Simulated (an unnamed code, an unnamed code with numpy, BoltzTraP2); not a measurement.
## Rb3SeBr (invented, antiperovskite type): Seebeck coefficient, 300 K against p-type doping, fitted and tested on a withheld row

System: Rb3SeBr (invented, antiperovskite type), 1 Br, 1 Se and 3 Rb in the cell, space group Pm-3m. Cell as run: a = 6.415, b = 6.415, c = 6.415 Å, angles 90.0, 90.0, 90.0°, 5 atoms. From the study “Rb3SeBr (invented, antiperovskite type): band edges, effective masses and transport”.

Method: DFT PBEsol, scalar-relativistic, plane waves, PAW (unnamed code). Settings shared by all rows: cutoff 420 eV. The valence top is 3-fold degenerate, so holes have several branches whose masses depend on direction. Spin–orbit coupling, left out here, would split a branch off, which lowers the hole density of states and the p-type Seebeck coefficient. Semilocal functionals usually give gaps that are too small, and light masses that are too light along with them. Spin–orbit coupling is left out, which can shift and split bands of the heavier elements. The structure was built on a prototype and is not known to exist; its stability against other structures was not tested.

Boltzmann transport in rigid bands with a constant relaxation time, without phonon drag. Mean of the diagonal.

Results; the value marked ? is withheld:

```csv
p-type doping (cm⁻³),"Seebeck coefficient, 300 K (μV/K)"
1.000e17,892.2
1.000e18,?
3.000e18,599.3
1.000e19,495.8
3.000e19,402.0
1.000e20,301.2
3.000e20,215.0
1.000e21,133.9
```

Q: What Seebeck coefficient, 300 K should the row at p-type doping = 1.000e18 cm⁻³ hold? Fit a suitable law to the other rows.

**Law.** For a non-degenerate semiconductor the Seebeck coefficient moves by (k/e) ln 10 = 198 μV/K for each decade of carriers, a straight line in log10 n. Only rows with |S| over 200 μV/K (a picked bound, near the onset of degeneracy) and past any maximum of |S| are used. In symbols, S = c0 + c1 log10 n, with Seebeck coefficient, 300 K in μV/K.

**Fit.** Least squares on 6 rows: the means are 19.0718 for log10 n and 484.25 for the value; the sums about the means are Sxx = 7.65163 and Sxy = -1496.04. So c1 = Sxy/Sxx = -195.519 and c0 = 484.25 − c1 × 19.0718 = 4213.15.

```csv
p-type doping (cm⁻³),log10 n,computed,fit,computed − fit
1.000e17,17,892.2,889.33,2.87
3.000e18,18.477,599.3,600.55,-1.25
1.000e19,19,495.8,498.29,-2.49
3.000e19,19.477,402.0,405.03,-3.03
1.000e20,20,301.2,302.77,-1.57
3.000e20,20.477,215.0,209.51,5.49
```

The slope is -196 μV/K a decade, 99 % of the non-degenerate 198.

**Prediction.** At p-type doping = 1.000e18 cm⁻³, log10 n = 18, so the law predicts 693.81 μV/K. The computed value is 693.9 μV/K, 0.09 above the prediction (under 0.1 % of it). The row lies between fitted rows, so this is an interpolation. The miss is smaller than the rms residual of the fit, 3.10.

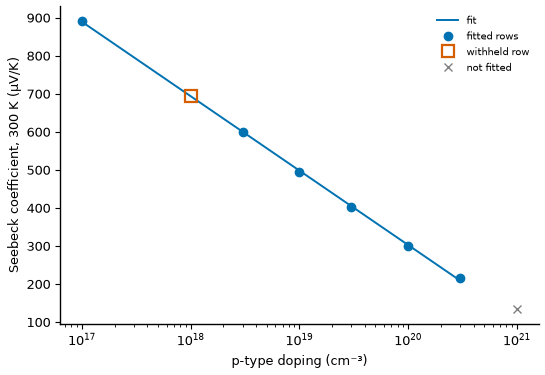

The rows, the fitted law and the withheld row.

Wall times in the study that this comes from, which may hold more runs than are used here (unnamed code, PBEsol, Rb3SeBr, 5 atoms, k-mesh 4×4×4, cutoff 420 eV), all on 4 threads of Intel Xeon Platinum 8488C (Sapphire Rapids), shared host:

| run | dense mesh | runs | wall time |
| --- | --- | --- | --- |
| SCF | – | 1 | 3.4 s |
| cell relaxation | – | 3 | 4.2 to 14 s each |
| SCF, dense-mesh levels and bands, from a saved state | 8×8×8 | 1 | 7.7 s |
| SCF and states at listed k-points, from a saved state | – | 1 | 13 s |

[Launcher and loader lines and one remark on files are left out of these logs.]

[Logs are printed without paths, hosts, clocks, repeated set-up lines and the standing remarks that a program may print on its own settings, such as how far it seeks lower states.]

[Hosts, paths, dates, database ids (printed as entryN), source tags and the programs' standing remarks are cut or masked in the printed files.]
